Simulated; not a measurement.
CH3BrClSi (charge +1)

Input file:

```
crystal:
  periodic: [false, false, false]
  atoms:
    - symbol: C
      position_ang: [-0.689319, -1.208569, -0.634829]
    - symbol: Br
      position_ang: [-0.721970, -0.332137, 1.229624]
    - symbol: Cl
      position_ang: [2.559617, -0.566842, -0.466312]
    - symbol: Si
      position_ang: [0.668995, 0.032010, -0.704720]
    - symbol: H
      position_ang: [-1.657325, -1.009166, -1.111304]
    - symbol: H
      position_ang: [-0.455876, -2.271141, -0.495473]
    - symbol: H
      position_ang: [0.429538, 1.393176, -1.200336]
basis:
  gaussian:
    orbitals: def2-TZVPD
total_charge: 1
hamiltonian:
  xc: pbe0
output: {forces: true, orbitals: {seedname: orbitals}}
```

Launched as:

```sh
dft run input.yaml --threads 1 --pin off --max-ram 2610MiB --events-out events.jsonl --progress --plain --runs-dir runs
```

Geometry: B3LYP-D3(BJ)/def2-SVP.

Method: isolated molecule in a Gaussian basis; Kohn-Sham density functional theory, functional PBE0.

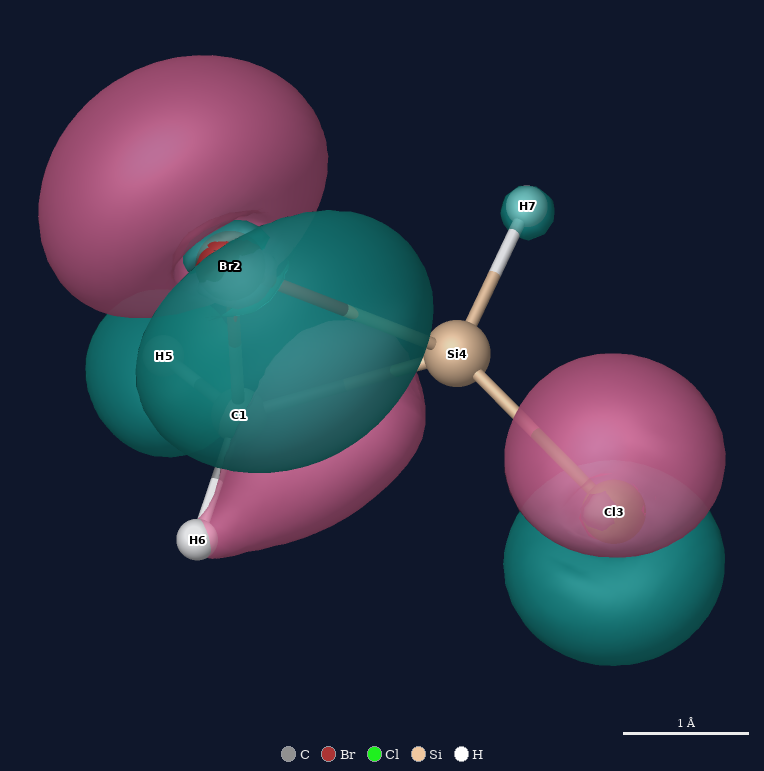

Figure 1. The HOMO at ±0.1 Å⁻³ᐟ² (teal and pink are the two phases), seen at a tilt.

### Where does this orbital lie, and at what energy?

Its weight (Hirshfeld) is mainly on Br2 (about 65 %), Cl3 (about 20 %) and C1 (about 10 %). Its energy is −14.37 eV.

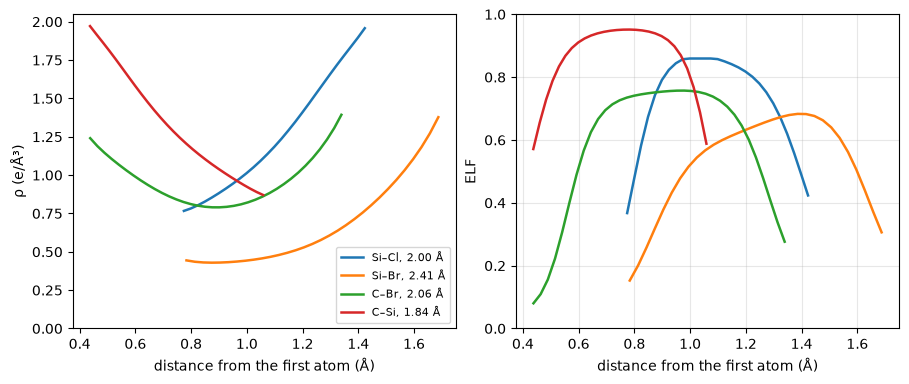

Figure 2. Electron density and electron localisation function along straight lines between neighbouring atoms. The curves leave out the atomic cores.

### Compare the contacts.

Si–Cl (2.00 Å): the density is about 1 e/Å³ at the midpoint; the ELF peaks at about 0.85 between the atoms; a shared but strongly polarised pair.
Si–Br (2.41 Å): the density is about 0.53 e/Å³ at the midpoint, with its minimum of 0.43 e/Å³ about 0.9 Å from Si; the ELF peaks at about 0.70 between the atoms.
C–Br (2.06 Å): ρ at the midpoint is about 0.84 e/Å³; the ELF peaks at about 0.75 between the atoms (localised, covalent bonding).
C–Si (1.84 Å): ρ is about 1 e/Å³ halfway; the ELF peaks at about 0.95 between the atoms: a covalent bond.

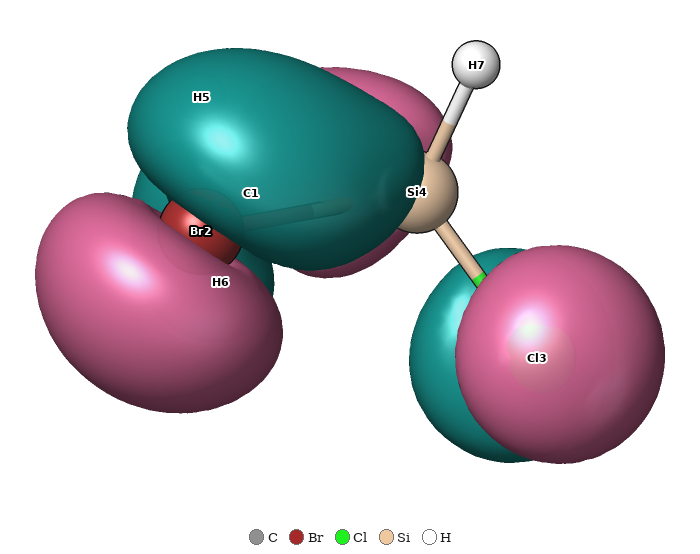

Figure 3. The HOMO−1 at ±0.08 Å⁻³ᐟ² (teal and pink are the two phases), seen at a tilt.

### What is the character of this orbital?

By Hirshfeld shares it lies mainly on Br2 (about 50 %), Cl3 (about 25 %), C1 (about 10 %) and Si4 (about 10 %); largely a combination of lone pairs on Br2 and Cl3. Its energy is −14.55 eV.

The run behind this (7 atoms in its input) took 27 s (wall time) on one thread of Intel Xeon Platinum 8259CL (Skylake/Cascade Lake). The host was shared, and the program was a development build.
